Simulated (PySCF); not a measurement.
**C4H6O2S (3-sulfolene): levels of theory compared**

We compute a comparison of 6 runs (HF/STO-3G, HF/3-21G, B2PLYP/6-31G*, B3LYP/6-31G*, wB97M-V/6-31G*, SCS-MP2/6-31G*) of C4H6O2S (3-sulfolene). 

The calculation is run with PySCF 2.14.0.

1 further run of the same task is left out (set aside as unsound or not needed).

## 1. The system as given

The species is C4H6O2S (13 atoms), meant as a singlet with charge 0. SMILES: `O=S1(=O)CC=CC1`. The shape is that of a GFN2-xTB optimisation. This is one conformer, not always the lowest.

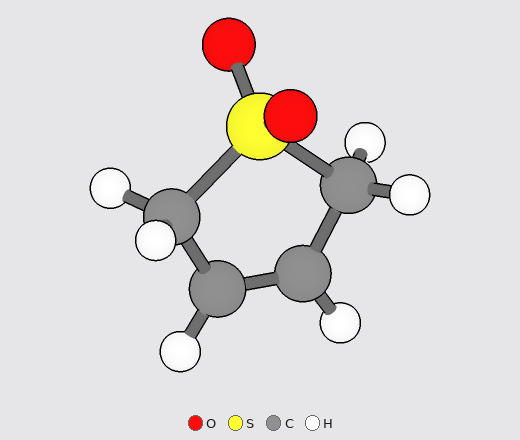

Viewed from a chosen angle; oxygen red, sulfur yellow, carbon grey, hydrogen white.

## 2. The energy at HF/STO-3G (run 1)

Input file job.py:

```python
# O=S1(=O)CC=CC1
from pyscf import gto

molecule = gto.Mole()
molecule.atom = [
    ('O', (0.241720, -2.287290, 0.672440)),
    ('S', (0.024630, -0.896100, 0.956190)),
    ('O', (-0.164970, -0.521660, 2.329960)),
    ('C', (-1.351430, -0.251680, -0.067270)),
    ('C', (-0.676180, 0.736910, -0.942590)),
    ('C', (0.629680, 0.913840, -0.810610)),
    ('C', (1.355600, 0.115320, 0.206630)),
    ('H', (-1.789280, -1.079760, -0.618430)),
    ('H', (-2.091440, 0.196890, 0.590300)),
    ('H', (-1.265460, 1.284450, -1.661930)),
    ('H', (1.183780, 1.616200, -1.414010)),
    ('H', (1.806610, 0.725560, 0.984580)),
    ('H', (2.096740, -0.552660, -0.225270)),
]
molecule.basis = 'sto-3g'
molecule.max_memory = 1860
molecule.verbose = 3
molecule.spin = 0
molecule.build()

calc0 = molecule.RHF()
calc0.conv_tol = 1e-10
calc0.kernel()
if not calc0.converged:
    calc0 = calc0.newton().run(calc0.mo_coeff, calc0.mo_occ)

e_tot = calc0.e_tot
print('E = %.10f Eh' % e_tot)
```

Started as:

```
$ OMP_NUM_THREADS=1 python job.py
```

Log:

```text
converged SCF energy = -693.565540025229
E = -693.5655400252 Eh
```

Wall time 1.7 s (1 thread of Intel Xeon at 2.70GHz, shared host); peak memory 0.12 GiB.

## 3. The energy at HF/3-21G (run 2)

Input file run.py:

```python
from pyscf import gto, scf

system = gto.M(
    atom='''
O      0.241720    -2.287290     0.672440
S      0.024630    -0.896100     0.956190
O     -0.164970    -0.521660     2.329960
C     -1.351430    -0.251680    -0.067270
C     -0.676180     0.736910    -0.942590
C      0.629680     0.913840    -0.810610
C      1.355600     0.115320     0.206630
H     -1.789280    -1.079760    -0.618430
H     -2.091440     0.196890     0.590300
H     -1.265460     1.284450    -1.661930
H      1.183780     1.616200    -1.414010
H      1.806610     0.725560     0.984580
H      2.096740    -0.552660    -0.225270
''',
    max_memory=1860,
    basis='3-21g',
    verbose=3,
    spin=0,
)

mf = scf.RHF(system)
mf.conv_tol = 1e-10
mf.kernel()
if not mf.converged:
    mf = mf.newton().run(mf.mo_coeff, mf.mo_occ)

energy = mf.e_tot
print('E(%s) = %.9f' % ('HF', energy))
```

Started as:

```
$ OMP_NUM_THREADS=1 python run.py
```

Log:

```text
converged SCF energy = -698.2831084365
E(HF) = -698.283108437
```

It took 2.6 s on 1 thread of Intel Xeon at 2.70GHz, shared host; peak memory 0.14 GiB.

Run 3 isn't shown in full; the table further down has it.

## 4. The energy at B3LYP/6-31G(d) (spherical functions) (run 4)

Input file run.py:

```python
from pyscf import gto, dft

mol = gto.Mole()
mol.atom = '''
O      0.456785    -4.322352     1.270727
S      0.046544    -1.693384     1.806937
O     -0.311748    -0.985795     4.402986
C     -2.553833    -0.475606    -0.127122
C     -1.277795     1.392558    -1.781237
C      1.189923     1.726907    -1.531831
C      2.561713     0.217923     0.390474
H     -3.381249    -2.040451    -1.168663
H     -3.952249     0.372068     1.115505
H     -2.391373     2.427259    -3.140593
H      2.237020     3.054175    -2.672092
H      3.413998     1.371110     1.860587
H      3.962264    -1.044376    -0.425699
'''
mol.verbose = 3
mol.unit = 'bohr'
mol.max_memory = 1860
mol.charge = 0
mol.basis = '6-31g*'
mol.build()

mf = dft.RKS(mol, xc='b3lyp')
mf.conv_tol = 1e-10
mf.grids.level = 5
mf.kernel()
if not mf.converged:
    mf = mf.newton().run(mf.mo_coeff, mf.mo_occ)

etot = mf.e_tot
print('Final energy', etot)
```

Started as:

```
$ OMP_NUM_THREADS=1 python run.py
```

Log:

```text
converged SCF energy = -704.573148705952
Final energy -704.5731487059525
```

It took 81 s on 1 thread of Intel Xeon at 2.70GHz, shared host; peak memory 0.64 GiB.

Run 5 isn't shown in full; the table further down has it.

## 5. A single-point energy at SCS-MP2/6-31G(d) (spherical functions) (run 6)

Input file calc.py:

```python
from pyscf import gto, scf, mp

mol = gto.Mole()
mol.atom = [
    ('O', (0.241720, -2.287290, 0.672440)),
    ('S', (0.024630, -0.896100, 0.956190)),
    ('O', (-0.164970, -0.521660, 2.329960)),
    ('C', (-1.351430, -0.251680, -0.067270)),
    ('C', (-0.676180, 0.736910, -0.942590)),
    ('C', (0.629680, 0.913840, -0.810610)),
    ('C', (1.355600, 0.115320, 0.206630)),
    ('H', (-1.789280, -1.079760, -0.618430)),
    ('H', (-2.091440, 0.196890, 0.590300)),
    ('H', (-1.265460, 1.284450, -1.661930)),
    ('H', (1.183780, 1.616200, -1.414010)),
    ('H', (1.806610, 0.725560, 0.984580)),
    ('H', (2.096740, -0.552660, -0.225270)),
]
mol.max_memory = 1860
mol.verbose = 3
mol.basis = '6-31g*'
mol.charge = 0
mol.build()

hf = scf.RHF(mol)
hf.conv_tol = 1e-10
hf.kernel()
if not hf.converged:
    hf = hf.newton().run(hf.mo_coeff, hf.mo_occ)

pt = mp.MP2(hf, frozen=11).run()
e_final = hf.e_tot + 1.2 * pt.e_corr_os + pt.e_corr_ss / 3
print('Final energy', e_final)
```

Started as:

```
$ OMP_NUM_THREADS=1 python calc.py
```

Log:

```text
converged SCF energy = -702.099874465853
E(RMP2) = -703.093676337393  E_corr = -0.993801871539593
E(SCS-RMP2) = -703.062055489965  E_corr = -0.962181024111748
Final energy -703.0620554899649
```

It took 7.8 s on 1 thread of Intel Xeon at 2.70GHz, shared host; peak memory 0.38 GiB.

## 6. All runs side by side

```tsv
run	level	frozen core orbitals	integration grid	energy (Eh)	dipole moment (D) of the reference	HOMO energy (eV)	LUMO energy (eV)	wall time
1	HF/STO-3G	–	–	-693.565540	4.47	-7.31	7.44	1.7 s
2	HF/3-21G	–	–	-698.283108	6.34	-11.00	3.76	2.6 s
3	B2PLYP/6-31G* (spherical functions)	11	5	-704.105598	5.26	-8.98	1.50	47 s
4	B3LYP/6-31G* (spherical functions)	–	5	-704.573149	4.90	-7.68	-0.21	81 s
5	wB97M-V/6-31G* (spherical functions)	–	5	-704.433975	4.98	-10.20	2.22	5.8 min
6	SCS-MP2/6-31G* (spherical functions)	11	–	-703.062055	5.68	-10.71	3.98	7.8 s
```

## 7. Results

| quantity | value |
| --- | --- |
| run 6: total energy | -703.06206 Eh |
| run 6: dipole moment (Hartree–Fock density) | 5.68 D |
| run 6: HOMO energy (Hartree–Fock orbitals) | -10.71 eV |
| run 6: LUMO energy (Hartree–Fock orbitals) | 3.98 eV |
| run 6: HOMO–LUMO gap (Hartree–Fock orbitals) | 14.69 eV |
| run 6: correlation energy (11 core orbitals frozen) | -962.2 mEh |

Over runs 1, 2, 3, 4, 5 the dipole moment (its size) runs from 4.47 D (HF/STO-3G) to 6.34 D (HF/3-21G). Over runs 1, 2, 3, 4, 5 the HOMO–LUMO gap runs from 7.47 eV (B3LYP/6-31G*) to 14.76 eV (HF/3-21G). The two ends differ in method and basis. Totals of different functionals can't be ranked against each other. In run 1 the basis is minimal, so the values are rough. All runs together took 8.1 min, the longest 5.8 min.
